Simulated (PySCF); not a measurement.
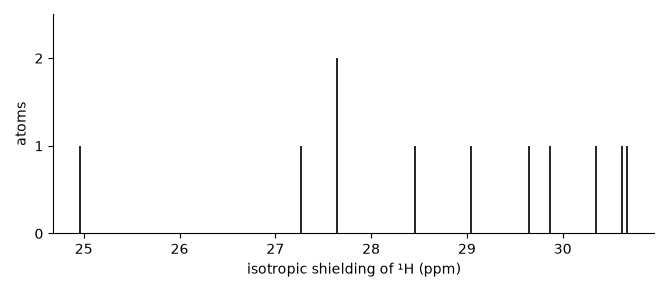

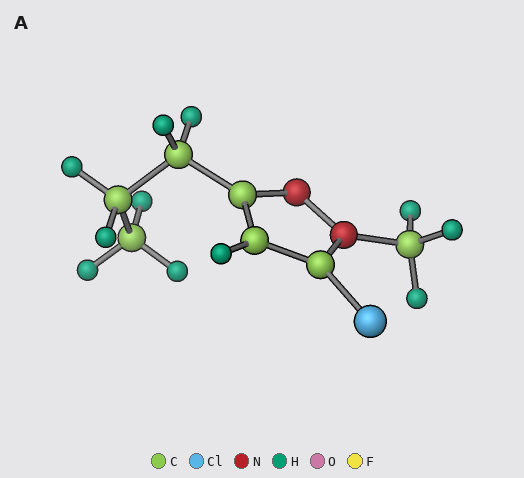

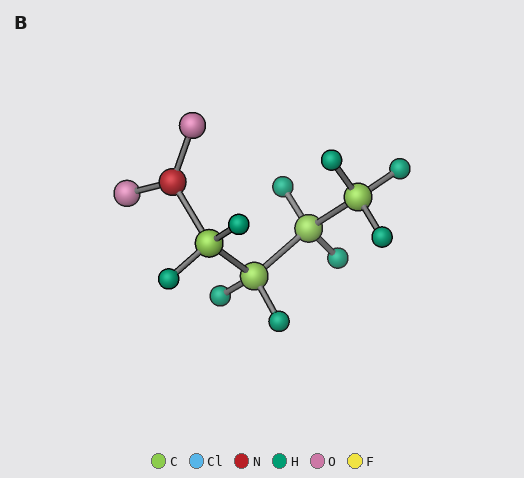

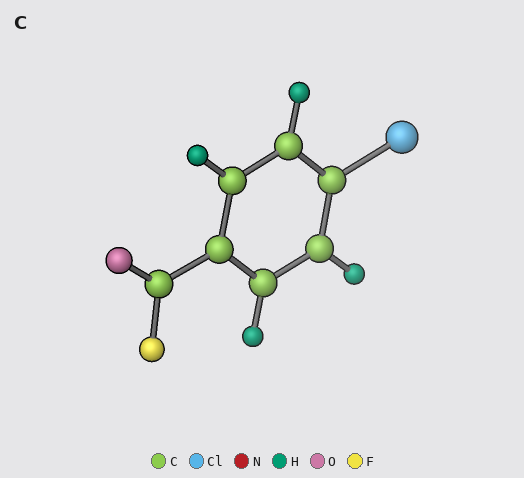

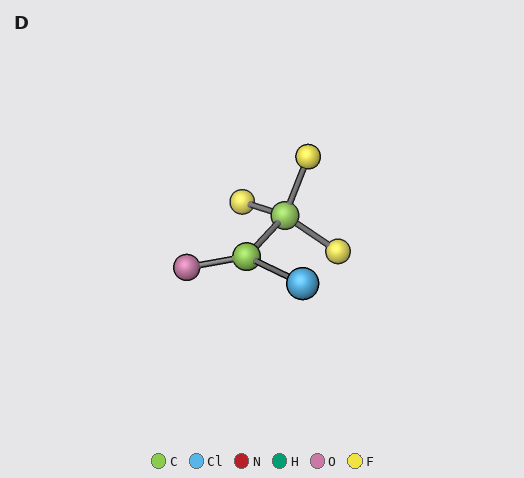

The sticks are computed shieldings of one of the molecules, for one fixed geometry (PBE0-D3(BJ)/def2-SVP) without averaging over rotations. Low shielding means a high chemical shift. Method: GIAO PBE0/pcSseg-1 NMR shielding, non-relativistic, IEF-PCM chloroform (PySCF 2.14.0).

### Match the spectrum to a structure.

A, `CCCc1cc(Cl)n(C)n1`. Its 11 H atoms give lines at 24.97, 27.27, 27.64 (2 atoms), 28.46, 29.05, 29.65, 29.87, 30.35, 30.62, 30.67 ppm.

Time and hardware: 4 timed runs behind this (PBE0/pcSseg-1 NMR shielding; inputs of 7 to 21 atoms) took 8.7 to 47 s of wall time each, on one thread of Arm Neoverse V1. The hosts were shared, so the times are rough.
